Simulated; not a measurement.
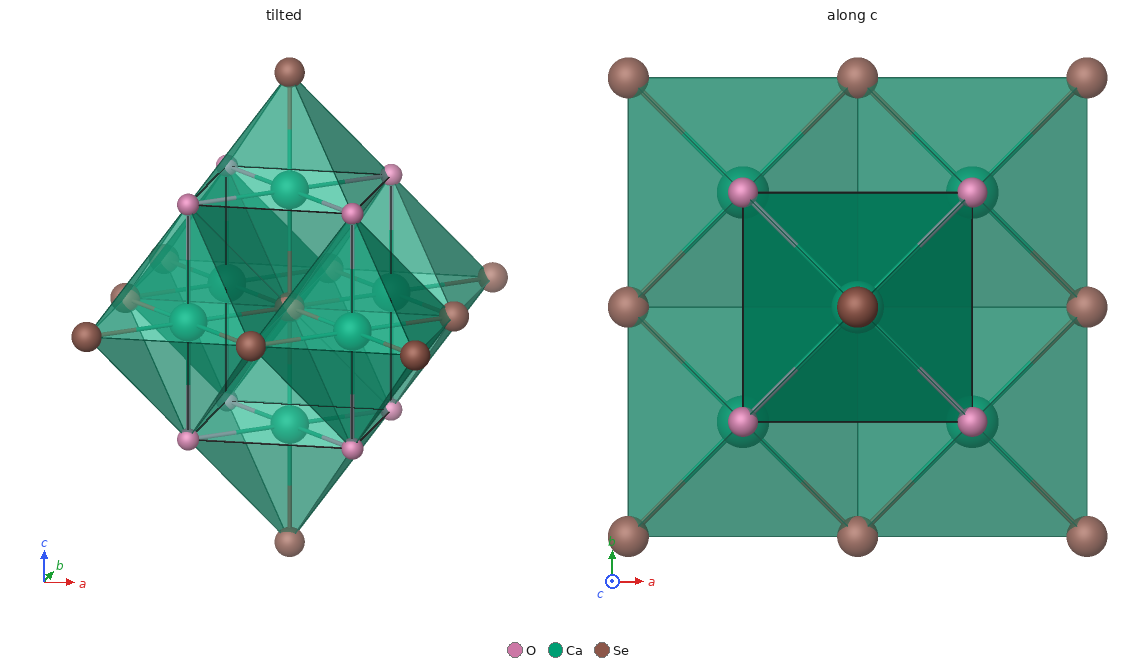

An orthographic polyhedral view of the structure, slightly off an axis and along the c axis. Atoms at the boundary of the conventional unit cell (the box) are drawn once for each face, edge or corner they touch. A few atoms beyond the faces are included.

Ca2SeO, space group P4/mmm (No. 123), a = 3.839 Å, b = 3.839 Å, c = 5.494 Å, α = 90.00°, β = 90.00°, γ = 90.00°. Starting structure: a structure type filled with these elements by a generator (whether the compound takes this form wasn't checked). The cell was then strained or its atoms displaced on purpose. A calculation with the program used it as input.

This one geometry was computed with an electronic-structure code (DFT, plane waves, PAW) at three levels of theory: HSE06, r2SCAN and PBE. It was relaxed with r2SCAN and then strained.

> How does the band gap change with the level of theory?

PBE: a gap of 2.02 eV, direct; r2SCAN: a gap of 2.48 eV, direct; HSE06: a gap of 3.18 eV, direct.

> Collect the results in a table.

| level | cutoff (eV) | k-mesh of the run's cell | gap (eV) | pressure (GPa) |
| --- | --- | --- | --- | --- |
| HSE06 | 420 | 4×4×4 | 3.18 | 1.8 |
| r2SCAN | 500 | 6×6×6 | 2.48 | 1.6 |
| PBE | 420 | 6×6×6 | 2.02 | 2.6 |

Gaps are taken on the k-mesh, the band path or extra points of each run.

Wall-clock times with 4 atoms in the input: PBE single point, 2.9 s; r2SCAN single point, 8.2 s; HSE06 single point, 54 s. They ran on 4 threads of Arm Neoverse N1. Launch command: `dft run input.yaml --threads 4 --pin off --max-ram 3686MiB --backend cpu --events-out ev --progress --plain --runs-dir out`. This isn't a like-for-like benchmark. The hosts were shared with other jobs. The program was a development build.
